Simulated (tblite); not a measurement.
**C$_{4}$H$_{6}$OSi: geometry relaxation (part 1 of 2)**

The run: geometry relaxation of C$_{4}$H$_{6}$OSi. Method and program: GFN2-xTB geometry optimisation, gas phase (tblite 0.8.0).

It belongs to a series of runs on one base structure; here: terminal O group replaced by H.

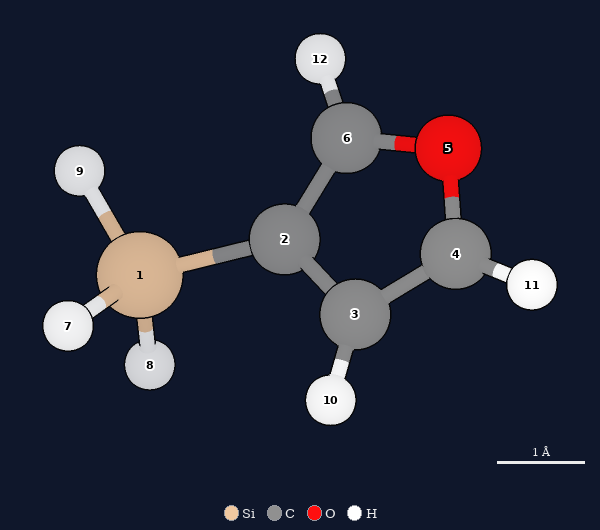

**Figure 1.** The starting structure (ball-and-stick view, seen at a tilt; atoms are numbered from 1 in the order of the input). Bond lengths as drawn: C–C 1.37 to 1.40 Å, C–H 1.06 to 1.10 Å, C–O 1.32 to 1.33 Å, C–Si 1.83 Å and H–Si 1.45 to 1.48 Å.

Input file
```
{"job": {"kind": "relax", "xc": "GFN2-xTB", "basis": "xTB"}, "charge": 0, "multiplicity": 1}
Si    -1.910800    -0.240300     0.072000
C     -0.120000     0.103800    -0.050100
C      0.892200    -0.813600     0.245500
C      2.080500    -0.152200     0.024000
O      1.840800     1.088900    -0.353100
C      0.524600     1.262000    -0.412100
H     -2.233200    -0.862600     1.378700
H     -2.276000    -1.224700    -0.947600
H     -2.676300     0.994600     0.008800
H      0.703600    -1.807100     0.561100
H      3.096600    -0.554100     0.150600
H      0.079400     2.204600    -0.703800
```

The first line tells a small driver script what to run in tblite; the rest is the geometry in Å.

Command:
```bash
OMP_NUM_THREADS=1 python <driver script> task.json out
```

The program's output
```
step      E/eV     max force
  0    -473.26097    1.947
  1    -473.34093    0.543
  2    -473.35504    0.325
  3    -473.37160    0.281
  4    -473.38163    0.289
  5    -473.39005    0.237
  6    -473.39404    0.163
  7    -473.39645    0.130
  8    -473.39800    0.110
  9    -473.39933    0.082
 10    -473.40014    0.089
 11    -473.40085    0.095
 12    -473.40172    0.085
 13    -473.40264    0.080
 14    -473.40331    0.061
 15    -473.40364    0.038
 16    -473.40380    0.037
 17    -473.40394    0.034
 18    -473.40410    0.039
 19    -473.40427    0.033
 20    -473.40449    0.052
 21    -473.40477    0.065
 22    -473.40506    0.060
 23    -473.40527    0.038
 24    -473.40540    0.028
 25    -473.40549    0.028
 26    -473.40560    0.027
 27    -473.40572    0.032
 28    -473.40583    0.032
 29    -473.40592    0.024
 30    -473.40600    0.021
 31    -473.40605    0.021
 32    -473.40607    0.012
 33    -473.40608    0.008
```

Trajectory as extended XYZ (Å, eV, eV/Å), 34 frames, from step=0 to step=33
```
12
Properties=species:S:1:pos:R:3:forces:R:3 step=0 energy=-473.26097
Si   -1.9108   -0.2403    0.0720   -1.0910  -0.4500   0.4630
C    -0.1200    0.1038   -0.0501    0.1030   0.8280  -0.1740
C     0.8922   -0.8136    0.2455    1.0230   0.2570  -0.1860
C     2.0805   -0.1522    0.0240   -0.0010  -1.8210   0.6890
O     1.8408    1.0889   -0.3531    0.7090   1.0450  -0.4270
C     0.5246    1.2620   -0.4121   -0.7910  -0.2170   0.1070
H    -2.2332   -0.8626    1.3787    0.1360   0.0890  -0.1720
H    -2.2760   -1.2247   -0.9476   -0.0600   0.0570  -0.1160
H    -2.6763    0.9946    0.0088   -0.0700   0.1530  -0.1580
H     0.7036   -1.8071    0.5611    0.2350  -0.4240   0.1250
H     3.0966   -0.5541    0.1506   -0.6660   0.6880  -0.2110
H     0.0794    2.2046   -0.7038    0.4730  -0.2050   0.0610
12
Properties=species:S:1:pos:R:3:forces:R:3 step=1 energy=-473.34093
Si   -1.9264   -0.2467    0.0786   -0.4570  -0.1880   0.2260
C    -0.1186    0.1156   -0.0526   -0.3930  -0.0010   0.0820
C     0.9068   -0.8099    0.2429   -0.1500  -0.4690   0.0830
C     2.0805   -0.1782    0.0338    0.1590   0.3140  -0.0160
O     1.8509    1.1039   -0.3592    0.1520  -0.2620  -0.0040
C     0.5133    1.2589   -0.4106    0.2810   0.1710  -0.0200
H    -2.2313   -0.8613    1.3763    0.0740  -0.0090   0.0240
H    -2.2769   -1.2239   -0.9493   -0.0810   0.0210  -0.1310
H    -2.6773    0.9968    0.0066   -0.0920   0.1340  -0.1440
H     0.7069   -1.8132    0.5629    0.2790  -0.0330  -0.0020
H     3.0870   -0.5443    0.1475   -0.0800   0.3420  -0.1020
H     0.0862    2.2016   -0.7029    0.3070  -0.0200   0.0030
12
Properties=species:S:1:pos:R:3:forces:R:3 step=2 energy=-473.35504
Si   -1.9348   -0.2502    0.0826   -0.3050  -0.0660   0.0910
C    -0.1240    0.1170   -0.0517   -0.0540  -0.0700   0.0960
C     0.9064   -0.8161    0.2437   -0.0950   0.1190  -0.0800
C     2.0827   -0.1770    0.0348   -0.2590   0.1750   0.0000
O     1.8543    1.1020   -0.3600    0.0380  -0.2210   0.0040
C     0.5159    1.2610   -0.4107    0.2150  -0.1300   0.0670
H    -2.2300   -0.8613    1.3763    0.0350  -0.0590   0.1240
H    -2.2782   -1.2235   -0.9513   -0.0920   0.0160  -0.1200
H    -2.6787    0.9989    0.0042   -0.0930   0.1000  -0.1320
H     0.7113   -1.8144    0.5631    0.2320  -0.1980   0.0500
H     3.0847   -0.5382    0.1457    0.1120   0.2520  -0.0730
H     0.0914    2.2010   -0.7028    0.2660   0.0810  -0.0270
12
Properties=species:S:1:pos:R:3:forces:R:3 step=3 energy=-473.37160
Si   -1.9517   -0.2556    0.0892    0.0340   0.1270  -0.1220
C    -0.1304    0.1178   -0.0488    0.0820  -0.0760   0.0760
C     0.9051   -0.8189    0.2424   -0.2220   0.1670  -0.0410
C     2.0786   -0.1737    0.0366   -0.0930  -0.0920   0.0230
O     1.8594    1.0961   -0.3612   -0.1100  -0.0090  -0.0180
C     0.5227    1.2595   -0.4091   -0.0570  -0.1820   0.0690
H    -2.2277   -0.8626    1.3792   -0.0250  -0.1220   0.2520
H    -2.2816   -1.2227   -0.9564   -0.1060   0.0200  -0.0850
H    -2.6824    1.0036   -0.0014   -0.0890   0.0380  -0.1070
H     0.7214   -1.8209    0.5646    0.2090  -0.1070   0.0200
H     3.0844   -0.5254    0.1419    0.1190   0.1720  -0.0480
H     0.1034    2.2021   -0.7032    0.2590   0.0630  -0.0190
12
Properties=species:S:1:pos:R:3:forces:R:3 step=4 energy=-473.38163
Si   -1.9627   -0.2572    0.0917    0.1890   0.1630  -0.1460
C    -0.1344    0.1173   -0.0455    0.0320  -0.0630   0.0480
C     0.8996   -0.8202    0.2415   -0.0130   0.1250   0.0110
C     2.0764   -0.1737    0.0384   -0.1540  -0.1850   0.0110
O     1.8612    1.0924   -0.3626   -0.1870   0.0300   0.0030
C     0.5257    1.2563   -0.4070   -0.1600  -0.0880   0.0290
H    -2.2266   -0.8657    1.3857   -0.0390  -0.0990   0.2030
H    -2.2861   -1.2217   -0.9614   -0.1050   0.0420  -0.0410
H    -2.6867    1.0076   -0.0073   -0.0810  -0.0060  -0.0870
H     0.7326   -1.8265    0.5658    0.1550  -0.0330  -0.0020
H     3.0854   -0.5129    0.1383    0.1450   0.0790  -0.0210
H     0.1169    2.2035   -0.7037    0.2190   0.0340  -0.0080
12
Properties=species:S:1:pos:R:3:forces:R:3 step=5 energy=-473.39005
Si   -1.9704   -0.2562    0.0922    0.1930   0.0970  -0.0570
C    -0.1397    0.1158   -0.0413    0.0730   0.0020   0.0010
C     0.8953   -0.8213    0.2416    0.0250  -0.0160   0.0800
C     2.0714   -0.1763    0.0401    0.0650  -0.1200  -0.0370
O     1.8594    1.0887   -0.3636   -0.1970   0.0120   0.0350
C     0.5261    1.2531   -0.4049   -0.2220  -0.0800   0.0200
H    -2.2260   -0.8703    1.3952   -0.0290  -0.0220   0.0420
H    -2.2925   -1.2197   -0.9671   -0.0940   0.0770   0.0160
H    -2.6925    1.0115   -0.0149   -0.0630  -0.0480  -0.0660
H     0.7466   -1.8320    0.5667    0.0850   0.0300  -0.0190
H     3.0889   -0.4991    0.1343    0.0430   0.0130  -0.0030
H     0.1345    2.2051   -0.7042    0.1210   0.0560  -0.0130
12
Properties=species:S:1:pos:R:3:forces:R:3 step=6 energy=-473.39404
Si   -1.9707   -0.2542    0.0916    0.1150   0.0230   0.0230
C    -0.1406    0.1150   -0.0393   -0.0240  -0.0870   0.0230
C     0.8932   -0.8223    0.2431    0.1430  -0.0270   0.0730
C     2.0707   -0.1789    0.0400    0.0210  -0.0470  -0.0490
O     1.8550    1.0866   -0.3633   -0.1110  -0.0100   0.0390
C     0.5226    1.2500   -0.4035   -0.1200   0.0630  -0.0230
H    -2.2262   -0.8727    1.4003   -0.0120   0.0340  -0.0680
H    -2.2972   -1.2173   -0.9695   -0.0790   0.0950   0.0440
H    -2.6963    1.0125   -0.0197   -0.0450  -0.0640  -0.0540
H     0.7547   -1.8340    0.5668    0.0330   0.0080  -0.0070
H     3.0913   -0.4924    0.1324    0.0220  -0.0190   0.0040
H     0.1447    2.2071   -0.7048    0.0560   0.0320  -0.0040
12
Properties=species:S:1:pos:R:3:forces:R:3 step=7 energy=-473.39645
Si   -1.9681   -0.2523    0.0914   -0.0080  -0.0330   0.0650
C    -0.1414    0.1124   -0.0377    0.0250  -0.0350   0.0100
C     0.8946   -0.8228    0.2452    0.0780  -0.0720   0.0610
C     2.0704   -0.1810    0.0389    0.0680   0.0570  -0.0520
O     1.8502    1.0853   -0.3623   -0.0180  -0.0010   0.0190
C     0.5184    1.2494   -0.4032   -0.0420  -0.0250   0.0110
H    -2.2267   -0.8734    1.4019   -0.0020   0.0590  -0.1140
H    -2.3013   -1.2142   -0.9699   -0.0680   0.0980   0.0520
H    -2.6993    1.0116   -0.0234   -0.0270  -0.0680  -0.0460
H     0.7597   -1.8351    0.5667    0.0130  -0.0120   0.0050
H     3.0934   -0.4894    0.1315   -0.0100  -0.0200   0.0000
H     0.1514    2.2089   -0.7052   -0.0090   0.0530  -0.0100
12
Properties=species:S:1:pos:R:3:forces:R:3 step=8 energy=-473.39800
Si   -1.9662   -0.2516    0.0921   -0.0590  -0.0380   0.0550
C    -0.1407    0.1103   -0.0366    0.0040  -0.0670   0.0290
C     0.8968   -0.8240    0.2476    0.0590  -0.0240   0.0190
C     2.0714   -0.1814    0.0372    0.0310   0.0670  -0.0250
O     1.8468    1.0848   -0.3614    0.0440   0.0190  -0.0070
C     0.5148    1.2481   -0.4026    0.0350   0.0260   0.0010
H    -2.2271   -0.8728    1.4007   -0.0030   0.0520  -0.0930
H    -2.3050   -1.2105   -0.9689   -0.0620   0.0820   0.0400
H    -2.7014    1.0096   -0.0262   -0.0170  -0.0610  -0.0400
H     0.7626   -1.8358    0.5668    0.0070  -0.0470   0.0200
H     3.0945   -0.4884    0.1311   -0.0060  -0.0130  -0.0050
H     0.1546    2.2111   -0.7056   -0.0320   0.0040   0.0050
12
Properties=species:S:1:pos:R:3:forces:R:3 step=9 energy=-473.39933
Si   -1.9656   -0.2515    0.0937   -0.0580  -0.0130   0.0120
C    -0.1400    0.1071   -0.0350    0.0210  -0.0110   0.0200
C     0.8999   -0.8251    0.2499    0.0120  -0.0110  -0.0100
C     2.0728   -0.1809    0.0354    0.0100   0.0630   0.0030
O     1.8447    1.0849   -0.3609    0.0690   0.0330  -0.0270
C     0.5123    1.2476   -0.4022    0.0670  -0.0190   0.0190
H    -2.2275   -0.8713    1.3981   -0.0140   0.0240  -0.0290
H    -2.3095   -1.2056   -0.9675   -0.0620   0.0520   0.0150
H    -2.7038    1.0067   -0.0296   -0.0140  -0.0410  -0.0320
H     0.7654   -1.8376    0.5673    0.0150  -0.0420   0.0220
H     3.0955   -0.4877    0.1306    0.0070  -0.0050  -0.0110
H     0.1571    2.2129   -0.7058   -0.0540  -0.0290   0.0160
12
Properties=species:S:1:pos:R:3:forces:R:3 step=10 energy=-473.40014
Si   -1.9664   -0.2517    0.0949   -0.0130   0.0160  -0.0240
C    -0.1393    0.1051   -0.0337    0.0200   0.0060   0.0170
C     0.9022   -0.8263    0.2512   -0.0040   0.0150  -0.0260
C     2.0738   -0.1797    0.0344    0.0060   0.0220   0.0240
O     1.8446    1.0856   -0.3611    0.0550   0.0260  -0.0280
C     0.5118    1.2467   -0.4015    0.0600  -0.0040   0.0150
H    -2.2281   -0.8701    1.3962   -0.0250  -0.0010   0.0270
H    -2.3137   -1.2015   -0.9664   -0.0630   0.0240  -0.0080
H    -2.7056    1.0042   -0.0325   -0.0190  -0.0180  -0.0270
H     0.7678   -1.8395    0.5680    0.0250  -0.0220   0.0180
H     3.0963   -0.4870    0.1300    0.0140   0.0000  -0.0130
H     0.1580    2.2134   -0.7057   -0.0570  -0.0630   0.0270
12
Properties=species:S:1:pos:R:3:forces:R:3 step=11 energy=-473.40085
Si   -1.9674   -0.2516    0.0956    0.0320   0.0310  -0.0390
C    -0.1385    0.1036   -0.0322    0.0230   0.0300   0.0060
C     0.9040   -0.8271    0.2518   -0.0030   0.0180  -0.0250
C     2.0749   -0.1783    0.0341    0.0030  -0.0140   0.0310
O     1.8455    1.0866   -0.3617    0.0290   0.0070  -0.0170
C     0.5125    1.2461   -0.4006    0.0350  -0.0110   0.0130
H    -2.2290   -0.8691    1.3951   -0.0310  -0.0150   0.0560
H    -2.3185   -1.1977   -0.9657   -0.0610   0.0000  -0.0270
H    -2.7076    1.0019   -0.0355   -0.0240   0.0070  -0.0220
H     0.7704   -1.8414    0.5690    0.0340   0.0140   0.0070
H     3.0971   -0.4862    0.1291    0.0220   0.0020  -0.0140
H     0.1578    2.2126   -0.7050   -0.0580  -0.0690   0.0290
12
Properties=species:S:1:pos:R:3:forces:R:3 step=12 energy=-473.40172
Si   -1.9680   -0.2509    0.0958    0.0650   0.0300  -0.0340
C    -0.1371    0.1024   -0.0303    0.0200   0.0330  -0.0040
C     0.9064   -0.8281    0.2522    0.0040   0.0210  -0.0160
C     2.0764   -0.1767    0.0342    0.0130  -0.0500   0.0280
O     1.8473    1.0877   -0.3628   -0.0030  -0.0220   0.0050
C     0.5141    1.2450   -0.3993    0.0010  -0.0040   0.0050
H    -2.2308   -0.8680    1.3948   -0.0300  -0.0160   0.0620
H    -2.3258   -1.1929   -0.9655   -0.0520  -0.0210  -0.0410
H    -2.7106    0.9992   -0.0397   -0.0260   0.0350  -0.0150
H     0.7744   -1.8434    0.5702    0.0390   0.0500  -0.0040
H     3.0986   -0.4852    0.1278    0.0250   0.0030  -0.0130
H     0.1564    2.2103   -0.7036   -0.0550  -0.0590   0.0270
12
Properties=species:S:1:pos:R:3:forces:R:3 step=13 energy=-473.40264
Si   -1.9675   -0.2497    0.0955    0.0600   0.0130  -0.0140
C    -0.1351    0.1014   -0.0281    0.0090   0.0210  -0.0120
C     0.9092   -0.8287    0.2524    0.0140   0.0130   0.0020
C     2.0786   -0.1756    0.0348    0.0190  -0.0630   0.0130
O     1.8492    1.0884   -0.3638   -0.0250  -0.0430   0.0260
C     0.5160    1.2439   -0.3977   -0.0240  -0.0040  -0.0030
H    -2.2334   -0.8670    1.3954   -0.0210  -0.0040   0.0400
H    -2.3351   -1.1877   -0.9659   -0.0340  -0.0300  -0.0420
H    -2.7145    0.9967   -0.0448   -0.0180   0.0530  -0.0060
H     0.7796   -1.8447    0.5716    0.0390   0.0690  -0.0120
H     3.1008   -0.4842    0.1261    0.0290   0.0010  -0.0100
H     0.1534    2.2066   -0.7015   -0.0480  -0.0270   0.0180
12
Properties=species:S:1:pos:R:3:forces:R:3 step=14 energy=-473.40331
Si   -1.9660   -0.2486    0.0949    0.0170  -0.0060   0.0030
C    -0.1332    0.1009   -0.0267   -0.0040  -0.0050  -0.0120
C     0.9116   -0.8289    0.2526    0.0150   0.0060   0.0140
C     2.0806   -0.1756    0.0354    0.0230  -0.0450  -0.0050
O     1.8505    1.0884   -0.3642   -0.0250  -0.0390   0.0330
C     0.5174    1.2429   -0.3966   -0.0300  -0.0020  -0.0070
H    -2.2359   -0.8661    1.3963   -0.0080   0.0120   0.0060
H    -2.3429   -1.1842   -0.9668   -0.0120  -0.0240  -0.0270
H    -2.7178    0.9957   -0.0487    0.0010   0.0490   0.0020
H     0.7841   -1.8444    0.5725    0.0300   0.0530  -0.0080
H     3.1031   -0.4837    0.1247    0.0290   0.0000  -0.0070
H     0.1497    2.2033   -0.6994   -0.0360   0.0020   0.0090
12
Properties=species:S:1:pos:R:3:forces:R:3 step=15 energy=-473.40364
Si   -1.9650   -0.2482    0.0946   -0.0220  -0.0130   0.0040
C    -0.1323    0.1005   -0.0263   -0.0120  -0.0210  -0.0080
C     0.9128   -0.8287    0.2528    0.0110   0.0000   0.0150
C     2.0819   -0.1764    0.0356    0.0170  -0.0150  -0.0130
O     1.8507    1.0877   -0.3637   -0.0140  -0.0160   0.0240
C     0.5176    1.2424   -0.3962   -0.0200  -0.0060  -0.0050
H    -2.2372   -0.8655    1.3969   -0.0010   0.0210  -0.0130
H    -2.3465   -1.1833   -0.9677    0.0010  -0.0120  -0.0110
H    -2.7190    0.9961   -0.0503    0.0180   0.0330   0.0060
H     0.7865   -1.8433    0.5728    0.0200   0.0180   0.0020
H     3.1047   -0.4837    0.1240    0.0240  -0.0010  -0.0060
H     0.1470    2.2017   -0.6983   -0.0240   0.0120   0.0050
12
Properties=species:S:1:pos:R:3:forces:R:3 step=16 energy=-473.40380
Si   -1.9649   -0.2482    0.0944   -0.0360  -0.0090  -0.0030
C    -0.1322    0.1001   -0.0264   -0.0120  -0.0250  -0.0050
C     0.9133   -0.8285    0.2531    0.0060  -0.0030   0.0100
C     2.0826   -0.1771    0.0354    0.0090   0.0070  -0.0130
O     1.8505    1.0871   -0.3630   -0.0050   0.0060   0.0100
C     0.5172    1.2421   -0.3962   -0.0110  -0.0080  -0.0010
H    -2.2377   -0.8649    1.3970   -0.0010   0.0210  -0.0150
H    -2.3476   -1.1834   -0.9684    0.0060  -0.0040  -0.0010
H    -2.7190    0.9971   -0.0506    0.0270   0.0190   0.0080
H     0.7877   -1.8424    0.5729    0.0130  -0.0100   0.0100
H     3.1059   -0.4838    0.1236    0.0160   0.0000  -0.0050
H     0.1454    2.2012   -0.6978   -0.0140   0.0070   0.0060
12
Properties=species:S:1:pos:R:3:forces:R:3 step=17 energy=-473.40394
Si   -1.9656   -0.2484    0.0942   -0.0300  -0.0010  -0.0130
C    -0.1324    0.0993   -0.0266   -0.0070  -0.0210  -0.0010
C     0.9139   -0.8284    0.2535    0.0030  -0.0070   0.0020
C     2.0834   -0.1777    0.0351   -0.0010   0.0210  -0.0070
O     1.8501    1.0868   -0.3623   -0.0020   0.0210  -0.0030
C     0.5167    1.2417   -0.3962   -0.0050  -0.0110   0.0030
H    -2.2381   -0.8641    1.3969   -0.0030   0.0180  -0.0100
H    -2.3483   -1.1836   -0.9689    0.0060   0.0000   0.0040
H    -2.7185    0.9983   -0.0507    0.0320   0.0090   0.0080
H     0.7890   -1.8419    0.5731    0.0080  -0.0280   0.0150
H     3.1071   -0.4838    0.1232    0.0050   0.0030  -0.0060
H     0.1440    2.2010   -0.6973   -0.0050  -0.0040   0.0080
```

Timing: the GFN2-xTB geometry optimisation behind this (12 atoms in its input) took 0.26 s of wall time on one thread of Arm Neoverse N1, with a peak memory of 0.18 GiB. The host was shared with other jobs, which can slow a run.
